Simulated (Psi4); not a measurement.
**Run report: ZnH$_{2}$, property calculation**

ZnH$_{2}$, computed with r2SCAN-3c/def2-mTZVPP, RKS (Psi4 1.11).

The run did not end well. The geometry comes from this level: PBE0-D4/def2-TZVP.

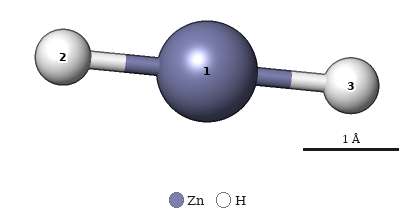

Figure 1. The structure (ball-and-stick view, seen at a tilt; atoms are numbered from 1 in the order of the input). Sticks mark near contacts. Bond lengths as drawn: H–Zn 1.54 Å.

## Input (calc.inp)
```
memory 1.6 GB

molecule {
  0 1
  Zn    -0.003700    -0.021600    -0.004400
  H      0.590600     1.324200     0.465500
  H     -0.597900    -1.367400    -0.474400
  units angstrom
  no_reorient
  no_com
}

set {
  diis false
  maxiter 50
}

E, wfn = energy("r2scan-3c", return_wfn=True)
oeprop(wfn, "LOWDIN_CHARGES", "DIPOLE")
```

Machine: 1 thread of Intel Xeon (Granite Rapids), 16 GiB of memory available, shared host.

Launched with:
```bash
psi4 -i calc.inp -o calc.out -n 1
```

## What the program printed
```
Psi4 1.11 release

   => Loading Basis Set <=

    Name: DEF2-MTZVPP
    Role: ORBITAL
    Keyword: BASIS

   => R2SCAN3C: Empirical Dispersion <=

        a1 =       0.420000
        a2 =       5.650000
       alp =      16.000000
        s6 =       1.000000
        s8 =       0.000000
        s9 =       2.000000
        ga =       2.000000
        gc =       1.000000
        wf =       6.000000

         ---------------------------------------------------------
                                   SCF
                              RKS Reference
                        1 Threads,   1525 MiB Core
         ---------------------------------------------------------

  ==> Geometry <==

    Molecular point group: c1
    Full point group: C1

    Geometry (in Angstrom), charge = 0, multiplicity = 1:

       Center              X                  Y                   Z               Mass
    ------------   -----------------  -----------------  -----------------  -----------------
         ZN          -0.003700000000    -0.021600000000    -0.004400000000    63.929142010000
         H            0.590600000000     1.324200000000     0.465500000000     1.007825032230
         H           -0.597900000000    -1.367400000000    -0.474400000000     1.007825032230

  Running in c1 symmetry.

  Rotational constants: A =   7632.58883  B =      3.48414  C =      3.48255 [cm^-1]
  Rotational constants: A = 228819256.51254  B = 104451.81878  C = 104404.16056 [MHz]
  Nuclear repulsion =   20.729909730469121

  Charge       = 0
  Multiplicity = 1
  Electrons    = 32
  Nalpha       = 16
  Nbeta        = 16

  ==> Algorithm <==

  SCF Algorithm Type is DF.
  DIIS disabled.
  MOM disabled.
  Fractional occupation disabled.
  Guess Type is SAD.
  Energy threshold   = 1.00e-06
  Density threshold  = 1.00e-06
  Integral threshold = 1.00e-12

  ==> Primary Basis <==

  Basis Set: DEF2-MTZVPP
    Blend: DEF2-MTZVPP
    Number of shells: 19
    Number of basis functions: 43
    Number of Cartesian functions: 46
    Spherical Harmonics?: true
    Max angular momentum: 2

  ==> DFT Potential <==

   => LibXC <=

    Version 7.1.2

   => Composite Functional: R2SCAN3C <=

    Deriv               =              1
    GGA                 =           TRUE
    Meta                =           TRUE

    Exchange Hybrid     =          FALSE
    MP2 Hybrid          =          FALSE

   => Exchange Functionals <=

    1.0000   XC_MGGA_X_R2SCAN

   => Correlation Functionals <=

    1.0000   XC_MGGA_C_R2SCAN

   => LibXC Density Thresholds  <==

    XC_MGGA_C_R2SCAN:  1.00E-15
    XC_MGGA_X_R2SCAN:  1.00E-11

   => Molecular Quadrature <=

    Radial Scheme          =       TREUTLER
    Pruning Scheme         =           NONE
    Nuclear Scheme         =       TREUTLER

    Blocking Scheme        =         OCTREE
    BS radius alpha        =              1
    Pruning alpha          =              1
    Radial Points          =             75
    Spherical Points       =            302
    Total Points           =          65386
    Total Blocks           =            557
    Max Points             =            254
    Max Functions          =             43
    Weights Tolerance      =       1.00E-15

   => Loading Basis Set <=

    Name: (DEF2-MTZVPP AUX)
    Role: JKFIT
    Keyword: DF_BASIS_SCF

  ==> Integral Setup <==

  DFHelper Memory: AOs need 0.005 GiB; user supplied 0.955 GiB.
  SCF_SUBTYPE=INCORE selected. In-core MEM_DF algorithm will be used.
  Using in-core AOs.

  ==> MemDFJK: Density-Fitted J/K Matrices <==

    J tasked:                   Yes
    K tasked:                    No
    wK tasked:                   No
    Memory [MiB]:               978
    Algorithm:                 Core
    Schwarz Cutoff:           1E-12
    Mask sparsity (%):       0.0000
    Fitting Condition:        1E-10

   => Auxiliary Basis Set <=

  Basis Set: (DEF2-MTZVPP AUX)
    Blend: DEF2-UNIVERSAL-JKFIT
    Number of shells: 70
    Number of basis functions: 300
    Number of Cartesian functions: 417
    Spherical Harmonics?: true
    Max angular momentum: 6

  Cached 100.0% of DFT collocation blocks in 0.162 [GiB].

  Minimum eigenvalue in the overlap matrix is 5.1459949195E-02.
  Reciprocal condition number of the overlap matrix is 1.5458168356E-02.
    Using symmetric orthogonalization.

  ==> Pre-Iterations <==

  SCF Guess: Superposition of Atomic Densities via on-the-fly atomic UHF (no occupation information).

   -------------------------
    Irrep   Nso     Nmo
   -------------------------
     A         43      43
   -------------------------
    Total      43      43
   -------------------------

  ==> Iterations <==

                           Total Energy        Delta E     RMS |[F,P]|

   @DF-RKS iter SAD: -1777.68894026523685   -1.77769e+03   0.00000e+00
   @DF-RKS iter   1: -1777.86509206151368   -1.76152e-01   9.80831e-02 ADIIS
   @DF-RKS iter   2: -1742.37726803820806    3.54878e+01   2.07650e-01 ADIIS
   @DF-RKS iter   3: -1778.38053482356668   -3.60033e+01   9.43862e-02 ADIIS
   @DF-RKS iter   4: -1780.48178902426685   -2.10125e+00   1.34167e-02 ADIIS
   @DF-RKS iter   5: -1780.23315985794306    2.48629e-01   3.42097e-02 ADIIS
   @DF-RKS iter   6: -1780.50435979094345   -2.71200e-01   9.88078e-03 ADIIS
   @DF-RKS iter   7: -1780.52687696227144   -2.25172e-02   2.18020e-03 ADIIS
   @DF-RKS iter   8: -1780.52451895815602    2.35800e-03   3.76878e-03 ADIIS
   @DF-RKS iter   9: -1780.52784566609535   -3.32671e-03   9.56684e-04 ADIIS
   @DF-RKS iter  10: -1780.52807134451177   -2.25678e-04   7.13431e-05
   @DF-RKS iter  11: -1780.52806622842172    5.11609e-06   1.59978e-04 ADIIS
   @DF-RKS iter  12: -1780.52806141666838    4.81175e-06   2.11830e-04 ADIIS
   @DF-RKS iter  13: -1780.52803026404058    3.11526e-05   4.12641e-04 ADIIS
   @DF-RKS iter  14: -1780.52807259024235   -4.23262e-05   8.42307e-06
   @DF-RKS iter  15: -1780.52807251706054    7.31818e-08   1.93357e-05
   @DF-RKS iter  16: -1780.52807214062022    3.76440e-07   4.35125e-05
   @DF-RKS iter  17: -1780.52807022282764    1.91779e-06   9.80760e-05
   @DF-RKS iter  18: -1780.52806048376192    9.73907e-06   2.21015e-04 ADIIS
   @DF-RKS iter  19: -1780.52806013586178    3.47900e-07   2.24291e-04 ADIIS
   @DF-RKS iter  20: -1780.52807219741590   -1.20616e-05   4.06876e-05
   @DF-RKS iter  21: -1780.52807051216337    1.68525e-06   9.18643e-05
   @DF-RKS iter  22: -1780.52806195286666    8.55930e-06   2.07150e-04 ADIIS
   @DF-RKS iter  23: -1780.52807127766187   -9.32480e-06   7.32025e-05
   @DF-RKS iter  24: -1780.52806582552853    5.45213e-06   1.65265e-04 ADIIS
   @DF-RKS iter  25: -1780.52807260723898   -6.78171e-06   2.92214e-06
   @DF-RKS iter  26: -1780.52807259865926    8.57972e-09   6.56890e-06
   @DF-RKS iter  27: -1780.52807255499079    4.36685e-08   1.48006e-05
   @DF-RKS iter  28: -1780.52807233271164    2.22279e-07   3.33807e-05
   @DF-RKS iter  29: -1780.52807120242664    1.13028e-06   7.52763e-05
   @DF-RKS iter  30: -1780.52806544199962    5.76043e-06   1.69894e-04 ADIIS
   @DF-RKS iter  31: -1780.52807249702573   -7.05503e-06   2.12648e-05
   @DF-RKS iter  32: -1780.52807203764064    4.59385e-07   4.79822e-05
   @DF-RKS iter  33: -1780.52806970237248    2.33527e-06   1.08202e-04 ADIIS
   @DF-RKS iter  34: -1780.52807209890648   -2.39653e-06   4.53369e-05
   @DF-RKS iter  35: -1780.52807001018891    2.08872e-06   1.02309e-04 ADIIS
   @DF-RKS iter  36: -1780.52807249393027   -2.48374e-06   2.15587e-05
   @DF-RKS iter  37: -1780.52807202186636    4.72064e-07   4.86406e-05
   @DF-RKS iter  38: -1780.52806962220120    2.39967e-06   1.09684e-04 ADIIS
   @DF-RKS iter  39: -1780.52807260750455   -2.98530e-06   2.72106e-06
   @DF-RKS iter  40: -1780.52807259999804    7.50651e-09   6.13498e-06
   @DF-RKS iter  41: -1780.52807256178858    3.82095e-08   1.38389e-05
   @DF-RKS iter  42: -1780.52807236742115    1.94367e-07   3.12140e-05
   @DF-RKS iter  43: -1780.52807137774221    9.89679e-07   7.04271e-05
   @DF-RKS iter  44: -1780.52806634907802    5.02866e-06   1.58788e-04 ADIIS
   @DF-RKS iter  45: -1780.52807250833712   -6.15926e-06   2.01698e-05
   @DF-RKS iter  46: -1780.52807209554385    4.12793e-07   4.54896e-05
   @DF-RKS iter  47: -1780.52806999306154    2.10248e-06   1.02647e-04 ADIIS
   @DF-RKS iter  48: -1780.52807235645241   -2.36339e-06   3.19144e-05
   @DF-RKS iter  49: -1780.52807132314365    1.03331e-06   7.19732e-05
   @DF-RKS iter  50: -1780.52806605729802    5.26585e-06   1.62437e-04 ADIIS

PsiException: Could not converge SCF iterations in 50 iterations.

  Failed to converge.

psi4.driver.p4util.exceptions.SCFConvergenceError: Could not converge SCF iterations in 50 iterations.

Printing out the relevant lines from the Psithon --> Python processed input file:
      no_com
    """)
    core.IO.set_default_namespace("")
    core.set_global_option("DIIS", "false")
    core.set_global_option("MAXITER", 50)
--> E, wfn = energy("r2scan-3c", return_wfn=True)
    oeprop(wfn, "LOWDIN_CHARGES", "DIPOLE")

!------------------------------------------------------!
!                                                      !
!  Could not converge SCF iterations in 50 iterations. !
!                                                      !
!------------------------------------------------------!

    Psi4 run time: 0:00:08.77
```

## What the run reported

```tsv
quantity	value
outcome	not converged
wall time	9.6 s
peak memory	0.4 GiB
```

## What went wrong

Settings chosen away from the usual ones: diis set to false. The run did not converge: “Could not converge SCF iterations in 50 iterations.” Its last values are not results.
